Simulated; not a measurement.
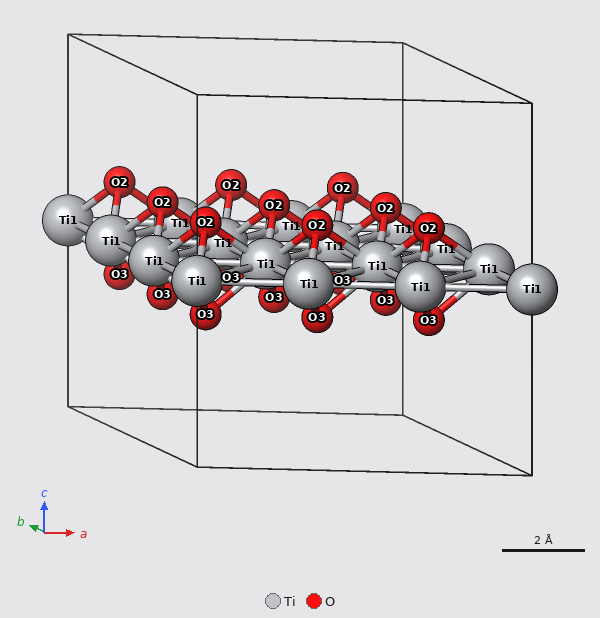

*The input geometry (ball-and-stick view of the 3 × 3 repeat of the cell, with the vacuum cut short, seen slightly off an axis; atoms are numbered from 1 in the order of the input). An atom can appear more than once, as a periodic image.*

## TiO₂: single-point calculation

The run: single-point calculation of TiO₂ (slab, 3 atoms in the cell). Method and program: DFT, PBE, dispersion d3bj, plane waves, PAW.

The input
```yaml
crystal:
  lattice:
    - [2.7553403728, 0.0, 0.0]
    - [-1.3776701864, 2.3861947589, 0.0]
    - [0.0, 0.0, 32.0]
  atoms:
    - { symbol: Ti, position: [0.0, 0.0, 0.5] }
    - { symbol: O, position: [0.3333333333, 0.6666666667, 0.53581834] }
    - { symbol: O, position: [0.3333333333, 0.6666666667, 0.46418166] }
  periodic: [true, true, false]
basis:
  ecutwfc: 420
kpoints:
  mp_grid: { grid: [12, 12, 1] }
hamiltonian:
  xc: pbe
  dispersion: d3bj
scf:
  occupations: { method: gaussian, width: 0.02 }
  convergence: { dr2_threshold: 0.0 }
  max_iter: 100
output:
  forces: true
  eigenvalues: true
  stress: true
```

Machine: 2 threads of Arm Neoverse V2, 24 GiB of memory available, shared host.

Run as:
```bash
dft run input.yaml --threads 2 --pin off --max-ram 5120MiB --backend cpu --events-out ev --progress --plain --runs-dir out
```

Output
```
Error: invalid value for `scf.convergence.dr2_threshold`: must be finite and > 0; got 0 eV
```

Outcome

| quantity | value |
| --- | --- |
| outcome | refused by the program |

A setting was made wrong on purpose: a threshold that can't be met (`scf.convergence.dr2_threshold`). The program refused the input: “invalid value for `scf.convergence.dr2_threshold`: must be finite and > 0; got 0 eV”

The run behind this (3 atoms in its input) lasted 0.02 s of wall time on 2 threads of Arm Neoverse V2. The machine was shared, so the time is rough. The program was a development build.
